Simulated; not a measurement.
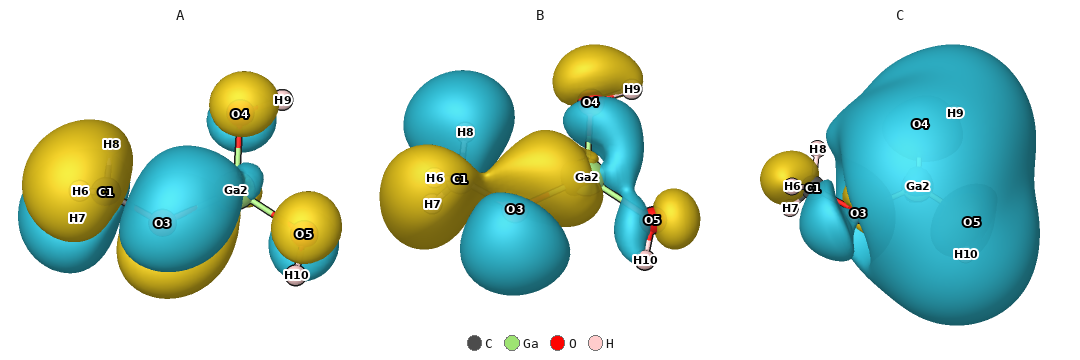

The picture shows: CH5GaO3. Three frontier orbitals at ±0.04 Å⁻³ᐟ² (yellow and cyan are the two phases), in no order.

Geometry: PBE0-D4/def2-SVP.

Method: isolated molecule in a Gaussian basis; Kohn-Sham density functional theory, functional PBE0.

```xyz
10

C     0.1639   -1.8024    0.1074
Ga   -0.0090    0.9885   -0.1365
O     0.5795   -0.6304   -0.5398
O    -1.1922    1.1861    1.1693
O     0.5924    2.3909   -1.0389
H     1.0368   -2.3357    0.5242
H    -0.3277   -2.4831   -0.6106
H    -0.5448   -1.6216    0.9358
H    -1.4457    2.1038    1.3124
H     1.2300    2.1527   -1.7204
```

Q: Order the three orbitals by energy and name them.

A: B is the HOMO−1 (−8.49 eV). By Hirshfeld shares it lies mainly on O3 (about 50 %), C1 (about 15 %), H8 (about 10 %) and Ga2 (about 10 %). A is the HOMO (−8.02 eV). Its weight (Hirshfeld) is mainly on O3 (about 55 %), C1 (about 15 %), H7 (about 10 %), H6 (about 5 %) and Ga2 (about 5 %). C is the LUMO (−1.18 eV). Its weight (Hirshfeld) is mainly on Ga2 (about 55 %), O4 (about 10 %), O5 (about 10 %), H9 (about 10 %), H10 (about 10 %) and O3 (about 5 %).

Q: What is the HOMO–LUMO gap?

A: 6.84 eV between the orbital energies.

Timing: the run behind this (10 atoms in its input) took 12 s of wall time on 2 threads of Intel Xeon Platinum 8259CL (Skylake/Cascade Lake). Command: `dft run input.yaml --threads 2 --pin off --max-ram 5220MiB --events-out events.jsonl --progress --plain --runs-dir runs`. The host was shared, and the program was a development build.
